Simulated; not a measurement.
## W2CF2 MXene monolayer: dipole of the cell against applied field, fitted and tested on a withheld row

System: W2CF2 MXene monolayer, 2 F, 2 W and 1 C in the cell. Cell as run: a = 3.291, b = 3.291, c = 22.564 Å, angles 90.0, 90.0, 120.0°, 5 atoms. From the study “W2CF2 MXene monolayer in a perpendicular field”.

Method: plane-wave DFT, PBE-D3(BJ), built-in PAW (set soft_1); response to a field along the normal, atoms held; PAW set soft_1. The program's warnings: vacuum below Fermi and xc potential rough in thin density. There is no gap over 0.03 eV, with or without the field. The main runs have no spin polarisation; a magnetic state could lie lower and would change these results. The field series itself is without spin-orbit coupling.

The table, with one value held back:

| applied field (V/Å) | dipole of the cell (e·Å) |
| --- | --- |
| -0.2 | -0.0523 |
| -0.1 | -0.0261 |
| 0 | 0.0000 |
| 0.1 | ? |
| 0.2 | 0.0523 |
| 0.35 | 0.0916 |

**Question.** Choose a law, fit it, and give the withheld dipole of the cell (applied field = 0.1 V/Å).

**Law.** In a weak field the induced dipole is proportional to the field, so the points should lie on a straight line whose intercept is the permanent dipole. In symbols, p = c0 + c1 F, with dipole of the cell in e·Å.

**Fit.** Least squares on 5 rows: the means are 0.05 for F and 0.0131 for the value; the sums about the means are Sxx = 0.2 and Sxy = 0.052315. So c1 = Sxy/Sxx = 0.261575 and c0 = 0.0131 − c1 × 0.05 = 2.1250e-5.

| applied field (V/Å) | computed | fit | computed − fit |
| --- | --- | --- | --- |
| -0.2 | -0.0523 | -0.05229 | -0.00001 |
| -0.1 | -0.0261 | -0.02614 | 0.00004 |
| 0 | 0.0000 | 0.00002 | -0.00002 |
| 0.2 | 0.0523 | 0.05234 | -0.00004 |
| 0.35 | 0.0916 | 0.09157 | 0.00003 |

The slope, 0.262 e Å²/V, is the response of the cell; times 14.40 eV Å it is a polarisability volume α of 3.77 Å³. Over the cell's area of 9.377 Å², 4πα/A = 5.05 Å, which in a slab model is d (1 − 1/ε).

**Prediction.** At applied field = 0.1 V/Å the law predicts 0.02618 e·Å. The computed value is 0.0261 e·Å, 0.00008 below the prediction (0.3 % of it). The row lies between fitted rows, so this is an interpolation. The miss is 2.8 times the rms residual of the fit, 0.00003.

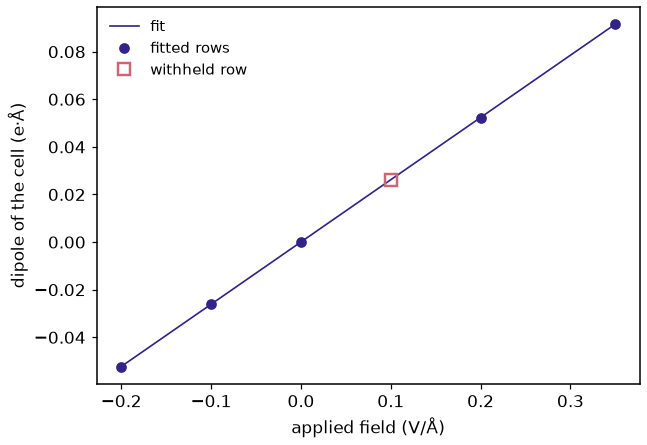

The rows, the fitted law and the withheld row.

Measured cost of this study's runs, whether or not they are used above (PBE-D3(BJ), W2CF2, 5 atoms, k-mesh 18×18×1, cutoff 420 eV), all on 4 threads of Arm Neoverse V1, shared host:

| run | runs | wall time |
| --- | --- | --- |
| SCF, bands and DOS | 2 | 30 s each |
| SCF and bands | 4 | 13 s each |

[Hosts, paths, dates, database ids (printed as entryN), source tags and the programs' standing remarks are cut or masked in the printed files.]

[Maps of the electrostatic potential energy from the program leave out the sawtooth potential of an applied field or a dipole correction, so their vacuum need not be flat; planar profiles and work functions include it.]
